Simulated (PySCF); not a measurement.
C$_{8}$H$_{12}$Cl$_{2}$: NMR shielding calculation

The run: NMR shielding calculation of C$_{8}$H$_{12}$Cl$_{2}$. Method and program: GIAO PBE0/pcSseg-1 NMR shielding, non-relativistic, gas phase (PySCF 2.14.0).

The geometry comes from this level: GFN2-xTB. Figures and captions count atoms from 1; the log counts them from 0 in places.

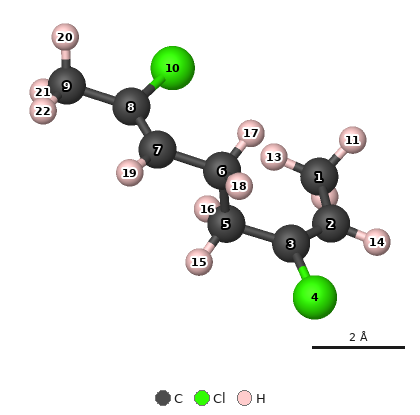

*The structure (ball-and-stick view, seen at a tilt; atoms are numbered from 1 in the order of the input).*

### Input file
```
{"job": {"xc": "PBE0", "basis": "pcSseg-1", "kind": "nmr", "pop": false}, "charge": 0, "multiplicity": 1}
C      2.605068    -0.479961    -1.394475
C      2.967435     0.009305    -0.031624
C      2.156532     0.071144     1.014506
Cl     2.770193     0.720787     2.512334
C      0.711813    -0.308301     1.075256
C     -0.184573     0.905911     0.761203
C     -1.625945     0.511061     0.774276
C     -2.311947     0.071839    -0.270674
C     -3.742767    -0.347580    -0.273638
Cl    -1.555692    -0.054693    -1.834320
H      2.840560     0.289232    -2.128899
H      3.197410    -1.360853    -1.641131
H      1.552666    -0.728144    -1.478851
H      3.992839     0.335106     0.079195
H      0.472799    -0.683004     2.071678
H      0.505951    -1.100241     0.354696
H      0.089291     1.296873    -0.219811
H     -0.005790     1.681446     1.506907
H     -2.133043     0.554122     1.727506
H     -4.315332     0.267058    -0.967242
H     -3.831548    -1.384212    -0.596643
H     -4.166329    -0.247508     0.721869
```

The first line tells a small driver script what to run in PySCF; the rest is the geometry in Å.

Command:
```bash
OMP_NUM_THREADS=1 python <driver script> task.json out
```

### Log
```
coarse grid: 19376 points
cycle   1  E = -1231.5697207480  dE =  1.209e+00  |g| = 4.628e-01  |ddm| = 4.344e+00
cycle   2  E = -1231.5524223884  dE =  1.730e-02  |g| = 5.527e-01  |ddm| = 8.208e-01
cycle   3  E = -1231.6224417077  dE = -7.002e-02  |g| = 1.208e-01  |ddm| = 4.834e-01
cycle   4  E = -1231.6259389303  dE = -3.497e-03  |g| = 3.455e-02  |ddm| = 1.409e-01
cycle   5  E = -1231.6262079428  dE = -2.690e-04  |g| = 8.545e-03  |ddm| = 3.781e-02
cycle   6  E = -1231.6262253168  dE = -1.737e-05  |g| = 2.140e-03  |ddm| = 1.186e-02
cycle   7  E = -1231.6262261218  dE = -8.051e-07  |g| = 6.644e-04  |ddm| = 2.399e-03
final grid: 177624 points
cycle   8  E = -1231.6860558970  dE = -7.653e-05  |g| = 9.656e-03  |ddm| = 4.423e-02
cycle   9  E = -1231.6860497801  dE =  6.117e-06  |g| = 1.048e-02  |ddm| = 1.975e-02
cycle  10  E = -1231.6860779162  dE = -2.814e-05  |g| = 1.779e-03  |ddm| = 1.199e-02
cycle  11  E = -1231.6860785685  dE = -6.523e-07  |g| = 5.981e-04  |ddm| = 2.318e-03
cycle  12  E = -1231.6860786544  dE = -8.588e-08  |g| = 1.314e-04  |ddm| = 6.098e-04
cycle  13  E = -1231.6860786583  dE = -3.931e-09  |g| = 3.823e-05  |ddm| = 1.762e-04
cycle  14  E = -1231.6860786586  dE = -3.290e-10  |g| = 9.625e-06  |ddm| = 4.003e-05
```

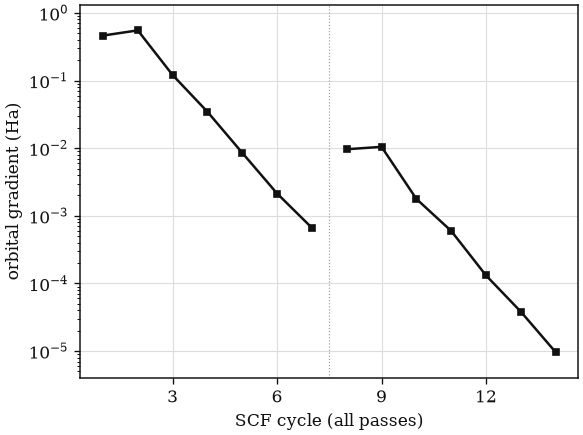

*Convergence of the self-consistent field: orbital gradient against the SCF cycle. The dotted line marks the change from a coarse to the final integration grid.*

The first 7 cycles use a coarse grid, the final grid takes over at cycle 8, and the field converges after 14 cycles in all.

```
converged SCF energy = -1231.6860786586

GIAO shielding tensors (ppm)
atom      isotropic    diamagn.    paramagn.     s11        s22        s33       span
  0 C      169.440     250.095     -80.655    155.354    169.837    183.130     27.776
  1 C       55.458     253.130    -197.672    -46.454     70.859    141.969    188.423
  2 C       42.625     254.489    -211.864    -60.786     84.603    104.058    164.843
  3 Cl     693.596    1145.569    -451.973    491.840    572.638   1016.310    524.470
  4 C      148.598     247.709     -99.110    126.792    144.570    174.433     47.641
  5 C      153.664     249.514     -95.851    131.083    158.843    171.065     39.982
  6 C       54.119     256.912    -202.793    -53.892     75.088    141.161    195.053
  7 C       41.233     258.447    -217.214    -58.442     79.824    102.316    160.758
  8 C      157.845     243.944     -86.099    136.508    147.813    189.214     52.706
  9 Cl     732.055    1150.626    -418.572    518.988    732.131    945.045    426.057
 10 H       29.866      29.572       0.295     26.488     27.054     36.057      9.569
 11 H       29.882      28.058       1.823     25.536     27.167     36.942     11.406
 12 H       29.453      33.187      -3.734     23.845     29.673     34.841     10.996
 13 H       25.848      29.933      -4.085     21.979     25.326     30.240      8.260
 14 H       29.799      30.941      -1.142     25.024     30.692     33.681      8.658
 15 H       29.003      32.665      -3.661     25.791     29.465     31.754      5.963
 16 H       29.256      32.596      -3.340     25.853     29.806     32.109      6.256
 17 H       29.345      31.061      -1.716     24.078     30.056     33.902      9.823
 18 H       25.750      33.063      -7.313     22.509     25.528     29.213      6.703
 19 H       29.491      26.312       3.179     25.368     27.655     35.450     10.083
 20 H       29.521      27.515       2.006     25.502     27.870     35.191      9.689
 21 H       29.735      27.501       2.234     25.131     28.413     35.661     10.530
```

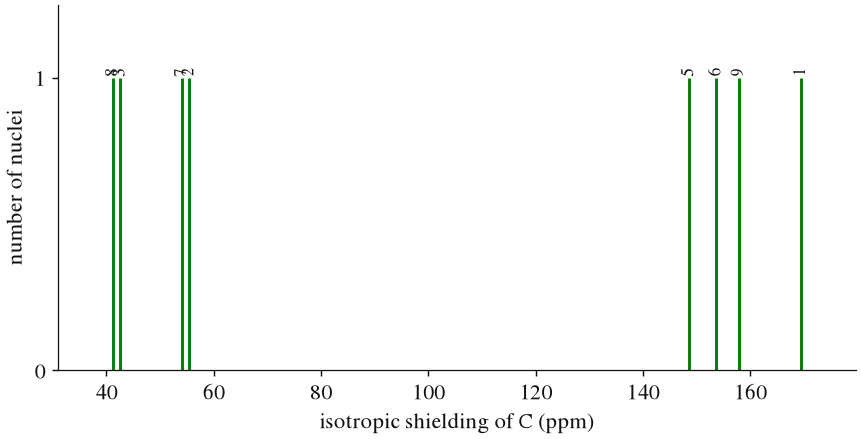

*Isotropic shieldings of the carbon nuclei in this fixed geometry, labelled by atom number; shielding grows to the right, so chemical shift grows to the left.*

The least shielded is C8 (41.2 ppm), the most shielded C1 (169.4 ppm).

### Key numbers

| quantity | value |
| --- | --- |
| outcome | converged |
| total energy | −1231.686079 hartree |
| HOMO | −6.81 eV |
| LUMO | −0.05 eV |
| dipole moment | 1.82 D |
| isotropic shielding, C | 41.2 to 169.4 ppm |
| isotropic shielding, Cl | 693.6 to 732.1 ppm |
| isotropic shielding, H | 25.7 to 29.9 ppm |
| hardware | 1 CPU thread, shared host |
| wall time | 52 s |
| peak memory | 1.4 GiB |

Hardware: one thread of Arm Neoverse V1. The machine was shared with other jobs.
